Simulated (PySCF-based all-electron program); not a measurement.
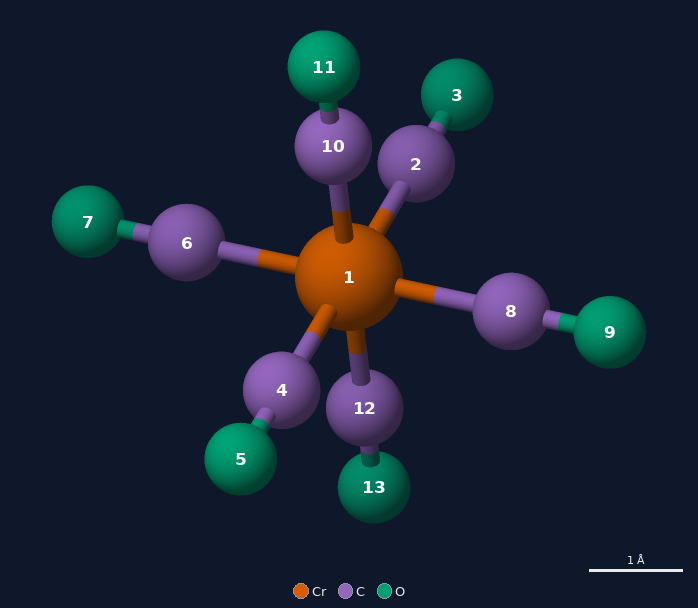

(Drawn from a calculation with PySCF-based all-electron program.)

Charge 0, singlet. Geometry: a fixed input geometry, not necessarily a minimum.

What are the angles C2–Cr1–C4, Cr1–C2–O3?

| angle | degrees |
| --- | --- |
| C2–Cr1–C4 | 180.0 |
| Cr1–C2–O3 | 180.0 |
